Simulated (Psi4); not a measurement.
**Run report: ZnH$_{2}$O, field calculation**

- system: ZnH$_{2}$O
- method: wB97X-3c/vDZP, RKS, core potentials vDZP, in an applied electric field, ddCOSMO solvent water (Psi4 1.11)

The geometry comes from this level: PBE0-D4/def2-TZVP.

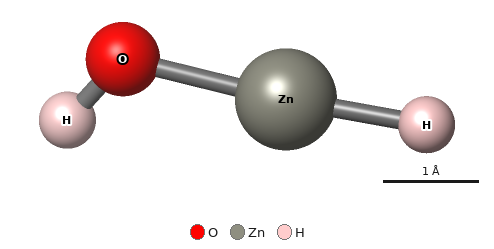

**Figure 1.** The structure (ball-and-stick view, seen at a tilt). Sticks mark near contacts.

**Input (h2ozn.inp)**
```
memory 1600 MB

molecule {
  0 1
  O      0.383200    -0.976300     0.546000
  Zn     0.072800     0.593300    -0.221100
  H     -0.305200    -1.640400     0.498600
  H     -0.095300     1.963200    -0.843900
  symmetry c1
  no_reorient
  no_com
}

set globals {
  reference rks
  scf_type df
  perturb_h true
  perturb_with dipole
  perturb_dipole [-0.002, -0.0, -0.0]
  ddx true
  ddx_model cosmo
  ddx_solvent water
  ddx_radii_set uff
}

e_tot, wfn = energy('wb97x-3c', return_wfn=True)
print_variables()
```

Run as:
```bash
psi4 -n 1 h2ozn.inp h2ozn.out
```

**Log**
```
Psi4 1.11 release

  PCM or DDX continuum solvation does not make use of molecular symmetry: further calculations in C1 point group.

   => Loading Basis Set <=

    Name: VDZP
    Role: ORBITAL
    Keyword: BASIS

    !!!  WARNING: ECP capability is in beta. Please check occupations closely.  !!!

   => WB97X3C: Empirical Dispersion <=

        a1 =       0.246400
        a2 =       4.737000
       alp =      16.000000
        s6 =       1.000000
        s8 =       0.000000
        s9 =       1.000000
        ga =       3.000000
        gc =       2.000000
        wf =       6.000000

         ---------------------------------------------------------
                                   SCF
                              RKS Reference
                        1 Threads,   1525 MiB Core
         ---------------------------------------------------------

  ==> Geometry <==

    Molecular point group: c1
    Full point group: C1

    Geometry (in Angstrom), charge = 0, multiplicity = 1:

       Center              X                  Y                   Z               Mass
    ------------   -----------------  -----------------  -----------------  -----------------
         O            0.383200000000    -0.976300000000     0.546000000000    15.994914619570
         ZN           0.072800000000     0.593300000000    -0.221100000000    63.929142010000
         H           -0.305200000000    -1.640400000000     0.498600000000     1.007825032230
         H           -0.095300000000     1.963200000000    -0.843900000000     1.007825032230

  Running in c1 symmetry.

  Rotational constants: A =      5.91995  B =      0.31715  C =      0.30106 [cm^-1]
  Rotational constants: A = 177475.77359  B =   9507.83609  C =   9025.58863 [MHz]
  Nuclear repulsion =   51.635950055279274

  Charge       = 0
  Multiplicity = 1
  Electrons    = 28
  Nalpha       = 14
  Nbeta        = 14

  ==> Algorithm <==

  SCF Algorithm Type is DF.
  DIIS enabled.
  MOM disabled.
  Fractional occupation disabled.
  Guess Type is SAD.
  Energy threshold   = 1.00e-06
  Density threshold  = 1.00e-06
  Integral threshold = 1.00e-12

  ==> Primary Basis <==

  Basis Set: VDZP
    Blend: VDZP
    Number of shells: 18
    Number of basis functions: 42
    Number of Cartesian functions: 45
    Spherical Harmonics?: true
    Max angular momentum: 2

  Core potential: VDZP
    Number of shells: 9
    Number of ECP primitives: 17
    Number of ECP core electrons: 12
    Max angular momentum: 4

  ==> DFT Potential <==

   => LibXC <=

    Version 7.1.2

   => Composite Functional: WB97X3C <=

    Deriv               =              1
    GGA                 =           TRUE
    Meta                =          FALSE

    Exchange Hybrid     =           TRUE
    MP2 Hybrid          =          FALSE

   => Exchange-Correlation Functionals <=

    1.0000   wB97X-V range-separated functional

   => Exact (HF) Exchange <=

    0.8330            HF,LR [omega = 0.3000]
    0.1670               HF

   => LibXC Density Thresholds  <==

    XC_HYB_GGA_XC_WB97X_V:  1.00E-14

   => Molecular Quadrature <=

    Radial Scheme          =       TREUTLER
    Pruning Scheme         =           NONE
    Nuclear Scheme         =       TREUTLER

    Blocking Scheme        =         OCTREE
    BS radius alpha        =              1
    Pruning alpha          =              1
    Radial Points          =             75
    Spherical Points       =            302
    Total Points           =          87394
    Total Blocks           =            722
    Max Points             =            256
    Max Functions          =             42
    Weights Tolerance      =       1.00E-15

   => Loading Basis Set <=

    Name: (VDZP AUX)
    Role: JKFIT
    Keyword: DF_BASIS_SCF

  +----------------------------------------------------------------+
  |                                                                |
  |                        888      888 Y8b    d8Y                 |
  |                        888      888  Y8b  d8Y                  |
  |                        888      888   Y8888Y                   |
  |                    .d88888  .d88888    Y88Y                    |
  |                   d88  888 d88  888    d88b                    |
  |                   888  888 888  888   d8888b                   |
  |                   Y88b 888 Y88b 888  d8Y  Y8b                  |
  |                     Y88888   Y88888 d8Y    Y8b                 |
  |                                                                |
  |                              |
  |                         Version: 0.7.0                         |
  |                                                                |
  +----------------------------------------------------------------+
    enable_fmm              = True
    eta                     = 0.1
    fmm_local_lmax          = 6
    fmm_multipole_lmax      = 9
    incore                  = False
    jacobi_n_diis           = 20
    lmax                    = 9
    logfile                 =
    maxiter                 = 100
    n_lebedev               = 302
    n_proc                  = 1
    shift                   = -1.0
    solvent_kappa           = 0.0
    solvent_epsilon         = 78.3553
    solvent_epsilon_optical = 1.776
    tol                     = 1e-08

    DDX numerical integration setup:

    dft_block_scheme     = ATOMIC
    dft_nuclear_scheme   = BECKE
    dft_pruning_scheme   = ROBUST
    dft_radial_points    = 35
    dft_radial_scheme    = BECKE
    dft_spherical_points = 110

    Cavity sphere setup (in Angstrom):

    Charge       X            Y            Z          Radius
    ------   ----------   ----------   ----------   ----------
      6.00     0.383200    -0.976300     0.546000     1.925000
     20.00     0.072800     0.593300    -0.221100     1.519650
      1.00    -0.305200    -1.640400     0.498600     1.587300
      1.00    -0.095300     1.963200    -0.843900     1.587300

    Cavity sphere setup (in Bohr):

    Charge       X            Y            Z          Radius
    ------   ----------   ----------   ----------   ----------
      6.00     0.724143    -1.844940     1.031790     3.637723
     20.00     0.137572     1.121175    -0.417818     2.871722
      1.00    -0.576744    -3.099907     0.942217     2.999562
      1.00    -0.180091     3.709910    -1.594740     2.999562

  ==> Integral Setup <==

  DFHelper Memory: AOs need 0.016 GiB; user supplied 1.019 GiB.
  SCF_SUBTYPE=INCORE selected. In-core MEM_DF algorithm will be used.
  Using in-core AOs.

  ==> MemDFJK: Density-Fitted J/K Matrices <==

    J tasked:                   Yes
    K tasked:                   Yes
    wK tasked:                  Yes
    Omega:                3.000E-01
    Memory [MiB]:              1043
    Algorithm:                 Core
    Schwarz Cutoff:           1E-12
    Mask sparsity (%):       0.0000
    Fitting Condition:        1E-10

   => Auxiliary Basis Set <=

  Basis Set: (VDZP AUX)
    Blend: DEF2-UNIVERSAL-JKFIT
    Number of shells: 95
    Number of basis functions: 377
    Number of Cartesian functions: 510
    Spherical Harmonics?: true
    Max angular momentum: 6

  Cached 100.0% of DFT collocation blocks in 0.098 [GiB].

  Perturbing V by -0.002000 mu(x).
  Minimum eigenvalue in the overlap matrix is 2.0573254235E-02.
  Reciprocal condition number of the overlap matrix is 5.5529888156E-03.
    Using symmetric orthogonalization.

  ==> Pre-Iterations <==

  SCF Guess: Superposition of Atomic Densities via on-the-fly atomic UHF (no occupation information).

   -------------------------
    Irrep   Nso     Nmo
   -------------------------
     A         42      42
   -------------------------
    Total      42      42
   -------------------------

  ==> Iterations <==

                           Total Energy        Delta E     RMS |[F,P]|

   @DF-RKS iter SAD:  -239.96622351428098   -2.39966e+02   0.00000e+00
   @DF-RKS iter   1:  -243.75796598012533   -3.79174e+00   3.39228e-02 DIIS/ADIIS
   @DF-RKS iter   2:  -243.23698394472785    5.20982e-01   4.55235e-02 DIIS/ADIIS
   @DF-RKS iter   3:  -244.42194125610158   -1.18496e+00   3.41541e-03 DIIS/ADIIS
   @DF-RKS iter   4:  -244.42382905380228   -1.88780e-03   2.17881e-03 DIIS/ADIIS
   @DF-RKS iter   5:  -244.42624240859999   -2.41335e-03   1.12517e-04 DIIS/ADIIS
   @DF-RKS iter   6:  -244.42628627358252   -4.38650e-05   4.07614e-05 DIIS
   @DF-RKS iter   7:  -244.42628905159125   -2.77801e-06   1.00038e-05 DIIS
   @DF-RKS iter   8:  -244.42628923710086   -1.85510e-07   1.58870e-06 DIIS
   @DF-RKS iter   9:  -244.42628924795451   -1.08537e-08   3.60149e-07 DIIS
  Energy and wave function converged.

  ==> Post-Iterations <==

   Electrons on quadrature grid:
      Ntotal   =   27.9999975128 ; deviation = -2.487e-06

    Orbital Energies [Eh]
    ---------------------

    Doubly Occupied:

       1A     -5.104485     2A     -3.362520     3A     -3.361738
       4A     -3.357533     5A     -1.050275     6A     -0.628104
       7A     -0.591419     8A     -0.588538     9A     -0.584802
      10A     -0.584539    11A     -0.517939    12A     -0.418974
      13A     -0.401934    14A     -0.389805

    Virtual:

      15A      0.100840    16A      0.166775    17A      0.177020
      18A      0.191932    19A      0.323648    20A      0.543123
      21A      0.620157    22A      0.650411    23A      0.689559
      24A      0.797390    25A      1.011936    26A      1.029243
      27A      1.122385    28A      1.130403    29A      1.385041
      30A      1.619874    31A      1.846139    32A      1.960974
      33A      2.166909    34A      2.358747    35A      2.394991
      36A      2.486464    37A      2.516851    38A      2.800045
      39A      2.827437    40A      3.018561    41A      3.536853
      42A     93.933901

    Final Occupation by Irrep:
              A
    DOCC [    14 ]
    NA   [    14 ]
    NB   [    14 ]

  @DF-RKS Final Energy:  -244.42628924795451

   => Energetics <=

    Nuclear Repulsion Energy =             51.6359500552792738
    One-Electron Energy =                -537.2943100369193417
    Two-Electron Energy =                 258.8370675712420734
    DFT Exchange-Correlation Energy =     -17.5638646925741426
    Empirical Dispersion Energy =          -0.0016920907309957
    VV10 Nonlocal Energy =                  0.0000000000000000
    DD Solvation Energy =                 -0.0394400542514111
    Total Energy =                       -244.4262892479545144

Computation Completed

Properties will be evaluated at   0.000000,   0.000000,   0.000000 [a0]

Properties computed using the SCF density matrix

 Multipole Moments:

 ------------------------------------------------------------------------------------
     Multipole            Electronic (a.u.)      Nuclear  (a.u.)        Total (a.u.)
 ------------------------------------------------------------------------------------

 L = 1.  Multiply by 2.5417464519 to convert [e a0] to [Debye]
 Dipole X            :         -6.9668099            6.3394642           -0.6273457
 Dipole Y            :        -11.7407120           11.9638561            0.2231441
 Dipole Z            :          2.3852362           -2.8181486           -0.4329124
 Magnitude           :                                                    0.7942097

 ------------------------------------------------------------------------------------

	total time  =          9 seconds =       0.15 minutes

  Variable Map:
  ----------------------------------------------------------------------------
  "CURRENT ENERGY"                       =>    -244.426289247955
  "CURRENT REFERENCE ENERGY"             =>    -244.426289247955
  "DD SOLVATION ENERGY"                  =>      -0.039440054251
  "DFT FUNCTIONAL TOTAL ENERGY"          =>    -244.385157102972
  "DFT TOTAL ENERGY"                     =>    -244.386849193703
  "DFT VV10 ENERGY"                      =>       0.000000000000
  "DFT XC ENERGY"                        =>     -17.563864692574
  "DISPERSION CORRECTION ENERGY"         =>      -0.001692090731
  "GRID ELECTRONS ALPHA"                 =>      13.999998756392
  "GRID ELECTRONS BETA"                  =>      13.999998756392
  "GRID ELECTRONS TOTAL"                 =>      27.999997512784
  "NUCLEAR REPULSION ENERGY"             =>      51.635950055279
  "ONE-ELECTRON ENERGY"                  =>    -537.294310036919
  "PCM POLARIZATION ENERGY"              =>       0.000000000000
  "PE ENERGY"                            =>       0.000000000000
  "SCF ITERATION ENERGY"                 =>    -244.426289247955
  "SCF ITERATIONS"                       =>       9.000000000000
  "SCF TOTAL ENERGY"                     =>    -244.426289247955
  "TWO-ELECTRON ENERGY"                  =>     258.837067571242
  "WB97X3C DISPERSION CORRECTION ENERGY" =>      -0.001692090731
  "XC GRID RADIAL POINTS"                =>      75.000000000000
  "XC GRID SPHERICAL POINTS"             =>     302.000000000000
  "XC GRID TOTAL POINTS"                 =>   87394.000000000000

  Array Variable Map:
  ----------------------------------------------------------------------------
  "CURRENT DIPOLE"                       =>      -0.627345693333 ... -0.432912385143 1 by 3
  "SCF DIPOLE"                           =>      -0.627345693333 ... -0.432912385143 1 by 3
  "SCF TOTAL ENERGIES"                   =>    -239.966223514281 ... -244.426289247955 1 by 10

    Psi4 run time: 0:00:08.84
```

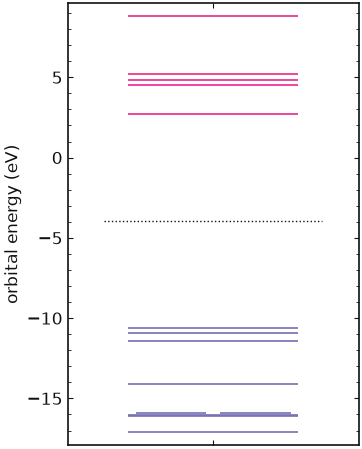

**Figure 2.** Orbital energies near the frontier; the dotted line parts filled from empty levels, and levels within 0.02 eV of each other stand side by side. Highest filled −10.61 eV, lowest empty 2.74 eV, 13.35 eV apart.

**Summary**

| quantity | value |
| --- | --- |
| outcome | converged |
| total energy | −244.426289 hartree |
| dispersion energy | −0.001692 hartree |
| solvation energy | −0.039440 hartree |
| basis functions | 42 |
| HOMO | −10.61 eV |
| LUMO | 2.74 eV |
| dipole moment | 2.02 D |
| hardware | 1 thread of AMD EPYC (Zen 3), 192 GiB of memory available, shared host |
| wall time | 11 s |
| peak memory | 0.34 GiB |
